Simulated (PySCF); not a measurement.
**Run report: PH₂O₃ (charge −1), geometry relaxation (part 1 of 2)**

- system: PH₂O₃, charge −1, SMILES O=[PH]([O-])O
- method: X3LYP/SBKJC, RKS, dispersion D3(0), core potentials sbkjc (PySCF 2.14.0)

The atoms were displaced at random from an optimised geometry. Figures and captions count atoms from 1; the log counts them from 0 in places.

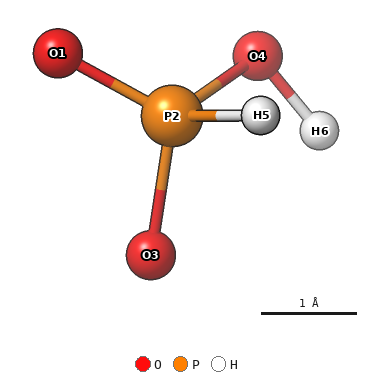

*The starting structure (ball-and-stick view, seen at a tilt; atoms are numbered from 1 in the order of the input).*

Bond lengths as drawn: H–O 1.05 Å, H–P 1.41 Å and O–P 1.38 to 1.59 Å.

The input (job.py):
```python
from pyscf import gto, dft
from pyscf.geomopt.geometric_solver import kernel as optimise

molecule = gto.M(
    atom=[
    ('O', (0.616453, -1.387300, 0.826735)),
    ('P', (0.276426, -0.363167, -0.026722)),
    ('O', (-0.680903, -0.862595, -1.112948)),
    ('O', (-0.485883, 0.803545, 0.739645)),
    ('H', (1.265598, 0.395079, -0.677056)),
    ('H', (-1.019206, 1.283114, -0.027060)),
],
    verbose=3,
    charge=-1,
    ecp={'O': 'sbkjc', 'P': 'sbkjc'},
    max_memory=1860,
    basis='sbkjc',
    spin=0,
)

myscf = dft.RKS(molecule, xc='x3lyp')
myscf = myscf.density_fit(auxbasis='aug-cc-pvtz-jkfit')
myscf.disp = 'd3zero'
converged, mol_eq = optimise(myscf, maxsteps=100)
print('converged:', converged)
print(mol_eq.tostring())

myscf.reset(mol_eq)
molecule = mol_eq
myscf.kernel()
e_tot = myscf.e_tot
print('Final energy', e_tot)
```

Launch command:
```bash
OMP_NUM_THREADS=1 python job.py
```

Output:
```
#|     Arguments passed to driver run_optimizer():      |#
customengine              <pyscf.geomopt.geometric_solver.PySCFEngine object>
maxiter                   100
----------------------------------------------------------
Custom engine selected.
Bonds will be generated from interatomic distances less than 1.20 times sum of covalent radii
18 internal coordinates being used (instead of 18 Cartesians)
Internal coordinate system (atoms numbered from 1):
Distance 1-2
Distance 2-3
Distance 2-4
Distance 2-5
Distance 4-6
Angle 1-2-3
Angle 1-2-4
Angle 1-2-5
Angle 3-2-4
Angle 3-2-5
Angle 4-2-5
Angle 2-4-6
Dihedral 1-2-4-6
Dihedral 3-2-4-6
Dihedral 5-2-4-6
Translation-X 1-6
Translation-Y 1-6
Translation-Z 1-6
Rotation-A 1-6
Rotation-B 1-6
Rotation-C 1-6
<class 'geometric.internal.Distance'> : 5
<class 'geometric.internal.Angle'> : 7
<class 'geometric.internal.Dihedral'> : 3
<class 'geometric.internal.TranslationX'> : 1
<class 'geometric.internal.TranslationY'> : 1
<class 'geometric.internal.TranslationZ'> : 1
<class 'geometric.internal.RotationA'> : 1
<class 'geometric.internal.RotationB'> : 1
<class 'geometric.internal.RotationC'> : 1
> ===== Optimization Info: ====
> Job type: Energy minimization
> Maximum number of optimization cycles: 100
> Initial / maximum trust radius (Angstrom): 0.100 / 0.300
> Convergence Criteria:
> Will converge when all 5 criteria are reached:
>  |Delta-E| < 1.00e-06
>  RMS-Grad  < 3.00e-04
>  Max-Grad  < 4.50e-04
>  RMS-Disp  < 1.20e-03
>  Max-Disp  < 1.80e-03
> === End Optimization Info ===

Geometry optimization cycle 1
Cartesian coordinates (Angstrom)
 Atom        New coordinates             dX        dY        dZ
   O   0.616453  -1.387300   0.826735    0.000000  0.000000  0.000000
   P   0.276426  -0.363167  -0.026722    0.000000  0.000000  0.000000
   O  -0.680903  -0.862595  -1.112948    0.000000  0.000000  0.000000
   O  -0.485883   0.803545   0.739645    0.000000  0.000000  0.000000
   H   1.265598   0.395079  -0.677056    0.000000  0.000000  0.000000
   H  -1.019206   1.283114  -0.027060    0.000000  0.000000  0.000000

WARN: Mole.unit (angstrom) is changed to Bohr

converged SCF energy = -55.4012014115316
--------------- DFRKS_Scanner gradients ---------------
         x                y                z
0 O    -0.1128426854     0.2254424380    -0.2227682345
1 P     0.0189934355    -0.1117838265     0.1897405023
2 O     0.0599166926     0.0080050232     0.0853640360
3 O     0.0775901510    -0.1204635121    -0.0139697225
4 H    -0.0298532394    -0.0138244938     0.0063900403
5 H    -0.0138102902     0.0126394804    -0.0447523182
----------------------------------------------
cycle 1: E = -55.4012014115  dE = -55.4012  norm(grad) = 0.444056
Step    0 : Gradient = 1.813e-01/3.364e-01 (rms/max) Energy = -55.4012014115
Hessian Eigenvalues: 2.30000e-02 5.00000e-02 5.00000e-02 ... 5.31020e-01 6.70966e-01 1.38454e+00

Geometry optimization cycle 2
Cartesian coordinates (Angstrom)
 Atom        New coordinates             dX        dY        dZ
   O   0.709895  -1.426288   0.934676    0.093442 -0.038988  0.107941
   P   0.259451  -0.415675  -0.059391   -0.016975 -0.052508 -0.032669
   O  -0.707333  -0.879968  -1.237030   -0.026430 -0.017373 -0.124082
   O  -0.522785   0.859504   0.727997   -0.036902  0.055959 -0.011648
   H   1.300968   0.364164  -0.689677    0.035370 -0.030915 -0.012621
   H  -1.067635   1.366747   0.045965   -0.048429  0.083633  0.073025
converged SCF energy = -55.4888307641718
--------------- DFRKS_Scanner gradients ---------------
         x                y                z
0 O    -0.0473884788     0.0741980183    -0.0880978952
1 P     0.0192868614    -0.0269589861     0.0873430423
2 O     0.0181786058     0.0009613283     0.0258178967
3 O     0.0320027651    -0.0520454784    -0.0075187308
4 H    -0.0157034545    -0.0048312400     0.0005793773
5 H    -0.0063825766     0.0086862598    -0.0181263615
----------------------------------------------
cycle 2: E = -55.4888307642  dE = -0.0876294  norm(grad) = 0.172459
Step    1 : Displace = 1.033e-01/1.480e-01 (rms/max) Trust = 1.000e-01 (=) Grad = 7.041e-02/1.245e-01 (rms/max) E (change) = -55.4888307642 (-8.763e-02) Quality = 1.069
Hessian Eigenvalues: 2.30048e-02 5.00000e-02 5.00000e-02 ... 5.00843e-01 6.68324e-01 1.09439e+00

Geometry optimization cycle 3
Cartesian coordinates (Angstrom)
 Atom        New coordinates             dX        dY        dZ
   O   0.751828  -1.416057   0.991733    0.041933  0.010232  0.057057
   P   0.252713  -0.432735  -0.104445   -0.006738 -0.017060 -0.045055
   O  -0.740734  -0.879731  -1.304984   -0.033401  0.000237 -0.067954
   O  -0.542029   0.901214   0.723104   -0.019244  0.041710 -0.004893
   H   1.386282   0.314369  -0.692519    0.085314 -0.049795 -0.002842
   H  -1.135041   1.380874   0.110052   -0.067406  0.014128  0.064087
converged SCF energy = -55.5094083697639
--------------- DFRKS_Scanner gradients ---------------
         x                y                z
0 O    -0.0185965918     0.0276595896    -0.0340964093
1 P     0.0092595539    -0.0075100404     0.0359148444
2 O     0.0026860553    -0.0027404681     0.0062859403
3 O     0.0009787103    -0.0139112246    -0.0108164082
4 H    -0.0016392001    -0.0007999649    -0.0007293221
5 H     0.0072998607    -0.0026973313     0.0034400809
----------------------------------------------
cycle 3: E = -55.5094083698  dE = -0.0205776  norm(grad) = 0.0644006
Step    2 : Displace = 7.524e-02/9.929e-02 (rms/max) Trust = 1.414e-01 (+) Grad = 2.629e-02/4.768e-02 (rms/max) E (change) = -55.5094083698 (-2.058e-02) Quality = 1.282
Hessian Eigenvalues: 2.22410e-02 5.00000e-02 5.00000e-02 ... 4.22424e-01 6.63223e-01 9.45747e-01

Geometry optimization cycle 4
Cartesian coordinates (Angstrom)
 Atom        New coordinates             dX        dY        dZ
   O   0.784525  -1.435419   1.021696    0.032697 -0.019362  0.029963
   P   0.251177  -0.450006  -0.113784   -0.001536 -0.017271 -0.009338
   O  -0.749682  -0.851509  -1.337826   -0.008949  0.028222 -0.032841
   O  -0.528298   0.943055   0.715209    0.013731  0.041841 -0.007895
   H   1.409581   0.283536  -0.687441    0.023299 -0.030833  0.005078
   H  -1.193152   1.378226   0.125341   -0.058111 -0.002649  0.015289
converged SCF energy = -55.5136131672956
--------------- DFRKS_Scanner gradients ---------------
         x                y                z
0 O    -0.0039594436     0.0088032160    -0.0097132625
1 P     0.0022802547    -0.0047978898     0.0145086685
2 O    -0.0008917606    -0.0009764083    -0.0011593949
3 O     0.0015233581    -0.0075863277    -0.0015611803
4 H     0.0011799031     0.0007691584    -0.0011708763
5 H    -0.0001412706     0.0037931934    -0.0008999378
----------------------------------------------
cycle 4: E = -55.5136131673  dE = -0.0042048  norm(grad) = 0.022588
Step    3 : Displace = 4.435e-02/6.058e-02 (rms/max) Trust = 2.000e-01 (+) Grad = 9.222e-03/1.545e-02 (rms/max) E (change) = -55.5136131673 (-4.205e-03) Quality = 1.233
Hessian Eigenvalues: 1.85842e-02 4.99999e-02 5.00000e-02 ... 4.32927e-01 6.68701e-01 8.83449e-01

Geometry optimization cycle 5
Cartesian coordinates (Angstrom)
 Atom        New coordinates             dX        dY        dZ
   O   0.781756  -1.444170   1.035087   -0.002769 -0.008752  0.013391
   P   0.258109  -0.446401  -0.121567    0.006932  0.003604 -0.007783
   O  -0.755092  -0.822999  -1.345922   -0.005410  0.028510 -0.008096
   O  -0.509784   0.976064   0.707086    0.018514  0.033009 -0.008123
   H   1.428112   0.268102  -0.687044    0.018530 -0.015434  0.000396
   H  -1.227939   1.336849   0.135293   -0.034787 -0.041377  0.009952
converged SCF energy = -55.5144812864876
--------------- DFRKS_Scanner gradients ---------------
         x                y                z
0 O     0.0006521431     0.0012366348     0.0006206076
1 P     0.0004225558    -0.0012736114     0.0019128853
2 O    -0.0015723346    -0.0004152672    -0.0020798768
3 O    -0.0029181832    -0.0017772202    -0.0002034836
4 H     0.0010312970     0.0006275813    -0.0010077694
5 H     0.0023780070     0.0016120633     0.0007621783
----------------------------------------------
cycle 5: E = -55.5144812865  dE = -0.000868119  norm(grad) = 0.00614763
Step    4 : Displace = 3.253e-02/5.399e-02 (rms/max) Trust = 2.828e-01 (+) Grad = 2.510e-03/3.423e-03 (rms/max) E (change) = -55.5144812865 (-8.681e-04) Quality = 1.352
Hessian Eigenvalues: 9.82217e-03 4.99996e-02 5.00000e-02 ... 4.58585e-01 6.73207e-01 9.16985e-01

Geometry optimization cycle 6
Cartesian coordinates (Angstrom)
 Atom        New coordinates             dX        dY        dZ
   O   0.771250  -1.453998   1.039223   -0.010506 -0.009827  0.004136
   P   0.265456  -0.437973  -0.125265    0.007347  0.008429 -0.003699
   O  -0.755449  -0.795152  -1.347581   -0.000357  0.027846 -0.001660
   O  -0.483717   1.015934   0.688189    0.026068  0.039870 -0.018897
   H   1.446994   0.251249  -0.683593    0.018882 -0.016853  0.003451
   H  -1.268268   1.286189   0.151427   -0.040329 -0.050660  0.016134
converged SCF energy = -55.5149761963311
--------------- DFRKS_Scanner gradients ---------------
         x                y                z
0 O     0.0028897620    -0.0031041558     0.0055112451
1 P    -0.0012538275     0.0012561949    -0.0051167252
2 O    -0.0006630655     0.0001493937    -0.0014307042
3 O    -0.0026037887     0.0004884108     0.0023936503
4 H     0.0002394160     0.0000140783    -0.0008236779
5 H     0.0013863537     0.0012115535    -0.0005319237
----------------------------------------------
cycle 6: E = -55.5149761963  dE = -0.00049491  norm(grad) = 0.00986695
Step    5 : Displace = 3.834e-02/6.560e-02 (rms/max) Trust = 3.000e-01 (+) Grad = 4.028e-03/6.954e-03 (rms/max) E (change) = -55.5149761963 (-4.949e-04) Quality = 1.481
Hessian Eigenvalues: 4.17722e-03 4.99994e-02 5.00000e-02 ... 4.60620e-01 6.64258e-01 1.01715e+00

Geometry optimization cycle 7
Cartesian coordinates (Angstrom)
 Atom        New coordinates             dX        dY        dZ
   O   0.744098  -1.459290   1.041003   -0.027152 -0.005293  0.001780
   P   0.276345  -0.424516  -0.132475    0.010890  0.013457 -0.007210
   O  -0.753771  -0.766866  -1.347903    0.001678  0.028286 -0.000322
   O  -0.445189   1.072378   0.641094    0.038527  0.056444 -0.047095
   H   1.474685   0.232870  -0.675552    0.027691 -0.018379  0.008041
   H  -1.318240   1.208839   0.195547   -0.049972 -0.077350  0.044120
converged SCF energy = -55.5154836827266
--------------- DFRKS_Scanner gradients ---------------
         x                y                z
0 O     0.0035223665    -0.0057436447     0.0078054075
1 P    -0.0020865892     0.0028128452    -0.0097864023
2 O     0.0005368016     0.0009259639     0.0002929107
3 O    -0.0018505230     0.0026906996     0.0034814771
4 H    -0.0007239698    -0.0005730000    -0.0003802160
5 H     0.0005926671    -0.0001048092    -0.0014158330
----------------------------------------------
cycle 7: E = -55.5154836827  dE = -0.000507486  norm(grad) = 0.015548
Step    6 : Displace = 5.823e-02/1.000e-01 (rms/max) Trust = 3.000e-01 (=) Grad = 6.347e-03/1.039e-02 (rms/max) E (change) = -55.5154836827 (-5.075e-04) Quality = 1.405
Hessian Eigenvalues: 2.63152e-03 4.99992e-02 5.00000e-02 ... 4.47045e-01 6.67252e-01 1.00206e+00

Geometry optimization cycle 8
Cartesian coordinates (Angstrom)
 Atom        New coordinates             dX        dY        dZ
   O   0.712036  -1.453110   1.040055   -0.032063  0.006181 -0.000948
   P   0.283165  -0.413883  -0.141250    0.006819  0.010633 -0.008774
   O  -0.746751  -0.764171  -1.352105    0.007020  0.002696 -0.004202
   O  -0.414722   1.116977   0.582302    0.030467  0.044599 -0.058791
   H   1.496517   0.222429  -0.666869    0.021832 -0.010442  0.008683
   H  -1.350202   1.152634   0.259287   -0.031962 -0.056204  0.063741
converged SCF energy = -55.5158614448281
--------------- DFRKS_Scanner gradients ---------------
         x                y                z
0 O     0.0024650913    -0.0050492329     0.0057292978
1 P    -0.0017827359     0.0025150513    -0.0082443564
2 O     0.0010644551     0.0011735931     0.0015087860
3 O    -0.0005886224     0.0033517289     0.0024677896
4 H    -0.0009824746    -0.0008043108     0.0000258539
5 H    -0.0001883541    -0.0011888056    -0.0014881039
----------------------------------------------
cycle 8: E = -55.5158614448  dE = -0.000377762  norm(grad) = 0.0130232
Step    7 : Displace = 5.268e-02/9.006e-02 (rms/max) Trust = 3.000e-01 (=) Grad = 5.317e-03/8.802e-03 (rms/max) E (change) = -55.5158614448 (-3.778e-04) Quality = 1.394
Hessian Eigenvalues: 2.37256e-03 4.99991e-02 5.00000e-02 ... 4.48326e-01 6.73682e-01 8.82043e-01

Geometry optimization cycle 9
Cartesian coordinates (Angstrom)
 Atom        New coordinates             dX        dY        dZ
   O   0.684920  -1.439038   1.038931   -0.027116  0.014072 -0.001124
   P   0.284850  -0.410598  -0.150055    0.001686  0.003285 -0.008806
   O  -0.736271  -0.785834  -1.360538    0.010480 -0.021663 -0.008433
   O  -0.396276   1.136461   0.536080    0.018446  0.019483 -0.046222
   H   1.506947   0.222409  -0.661029    0.010430 -0.000020  0.005840
   H  -1.361812   1.136273   0.317811   -0.011610 -0.016361  0.058524
converged SCF energy = -55.5161302584666
--------------- DFRKS_Scanner gradients ---------------
         x                y                z
0 O     0.0004922027    -0.0016984832     0.0009852877
1 P    -0.0005781104     0.0007449572    -0.0028422648
2 O     0.0007275783     0.0005731343     0.0017284067
3 O     0.0004561463     0.0018305506     0.0007924533
4 H    -0.0005321450    -0.0004123417     0.0002922289
5 H    -0.0005774657    -0.0010431246    -0.0009540431
----------------------------------------------
cycle 9: E = -55.5161302585  dE = -0.000268814  norm(grad) = 0.00489573
Step    8 : Displace = 3.749e-02/6.340e-02 (rms/max) Trust = 3.000e-01 (=) Grad = 1.999e-03/2.995e-03 (rms/max) E (change) = -55.5161302585 (-2.688e-04) Quality = 1.327
Hessian Eigenvalues: 2.24175e-03 4.99987e-02 4.99998e-02 ... 4.49876e-01 6.68476e-01 8.65932e-01

Geometry optimization cycle 10
Cartesian coordinates (Angstrom)
 Atom        New coordinates             dX        dY        dZ
   O   0.671382  -1.426405   1.042560   -0.013538  0.012633  0.003629
   P   0.283596  -0.412142  -0.156049   -0.001254 -0.001544 -0.005993
   O  -0.726482  -0.804940  -1.371791    0.009789 -0.019106 -0.011252
   O  -0.389154   1.139839   0.515694    0.007122  0.003378 -0.020386
   H   1.509143   0.222418  -0.661751    0.002196  0.000009 -0.000722
   H  -1.364326   1.140841   0.352249   -0.002514  0.004568  0.034438
converged SCF energy = -55.5162162054694
--------------- DFRKS_Scanner gradients ---------------
         x                y                z
0 O    -0.0003907282     0.0005781341    -0.0014420255
1 P     0.0001794625    -0.0005917056     0.0006765310
2 O     0.0001383457     0.0000282054     0.0008698870
3 O     0.0003081131     0.0003457947     0.0000813672
4 H     0.0000018423    -0.0000443065     0.0002184066
5 H    -0.0002475976    -0.0003229921    -0.0004022591
----------------------------------------------
cycle 10: E = -55.5162162055  dE = -8.5947e-05  norm(grad) = 0.0021866
Step    9 : Displace = 2.090e-02/3.614e-02 (rms/max) Trust = 3.000e-01 (=) Grad = 8.927e-04/1.602e-03 (rms/max) E (change) = -55.5162162055 (-8.595e-05) Quality = 1.239
Hessian Eigenvalues: 1.88847e-03 4.99936e-02 4.99993e-02 ... 4.46866e-01 6.54237e-01 9.23242e-01

Geometry optimization cycle 11
Cartesian coordinates (Angstrom)
 Atom        New coordinates             dX        dY        dZ
   O   0.662399  -1.417531   1.048429   -0.008983  0.008874  0.005869
   P   0.282911  -0.412940  -0.160920   -0.000685 -0.000798 -0.004871
   O  -0.718840  -0.814627  -1.381899    0.007643 -0.009687 -0.010109
   O  -0.385287   1.144924   0.500240    0.003867  0.005086 -0.015454
   H   1.510575   0.220268  -0.664041    0.001433 -0.002150 -0.002290
   H  -1.365955   1.139766   0.378832   -0.001628 -0.001075  0.026582
converged SCF energy = -55.5162417427549
```

The PySCF run behind this (6 atoms in its input) took 83 s on one thread of AMD EPYC (Zen 3). The host was shared with other jobs, which can slow a run.
